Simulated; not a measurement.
Input file:

```
crystal:
  periodic: [false, false, false]
  atoms:
    - {symbol: K, position_ang: [-1.463559, -0.489809, -3.390459]}
    - {symbol: C, position_ang: [0.517585, 0.128098, 0.746831]}
    - {symbol: I, position_ang: [-1.490206, -0.148137, 0.062825]}
    - {symbol: H, position_ang: [1.086145, -0.753293, 0.469313]}
    - {symbol: H, position_ang: [0.903078, 1.031733, 0.286443]}
    - {symbol: H, position_ang: [0.446955, 0.231309, 1.825148]}
basis:
  gaussian: {orbitals: "def2-TZVPPD.json"}
total_charge: 1
hamiltonian: {xc: pbe0, dispersion: d4}
output: {orbitals: {seedname: orbitals}}
```

Launched as:

```sh
dft run in.yaml --threads 4 --pin off --events-out ev --progress --plain --max-ram 9574MiB
```

Geometry: PBE0-D4/def2-TZVP; core potentials replace the inner electrons of I.

All numbers below come from RKS PBE0-D4/def2-TZVPPD.

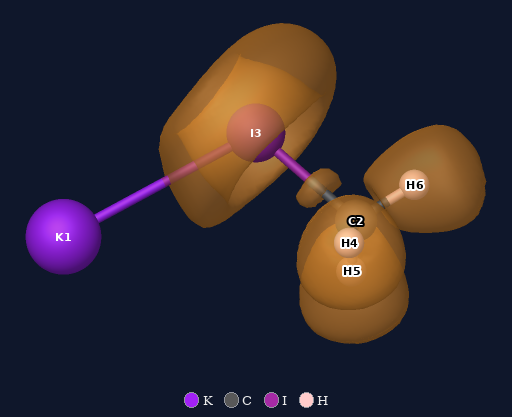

CH3IK (charge +1). Isosurface of the ELF at 0.75 (orange), seen at a tilt. Core shells and regions of very low density are left out.

### What do the ELF domains correspond to?

The surface consists of one region between bonded C–I atoms (shared pairs), three regions around hydrogen nuclei and one region wrapped around I (its valence shell).

Values along some short contacts:
C–I (2.14 Å): the ELF peaks at about 0.85 between the atoms; a shared electron pair. K–I (3.47 Å): the ELF peaks at about 0.85 in the valence shell of I, 1.3 Å from its nucleus, and is about 0.40 at the midpoint; an ionic contact with no shared pair.

Timing: the PBE0-D4/def2-TZVPPD run behind this (6 atoms in its input) took 3.2 s of wall time on 4 threads of Arm Neoverse N1. The host was shared, and the program was a development build.
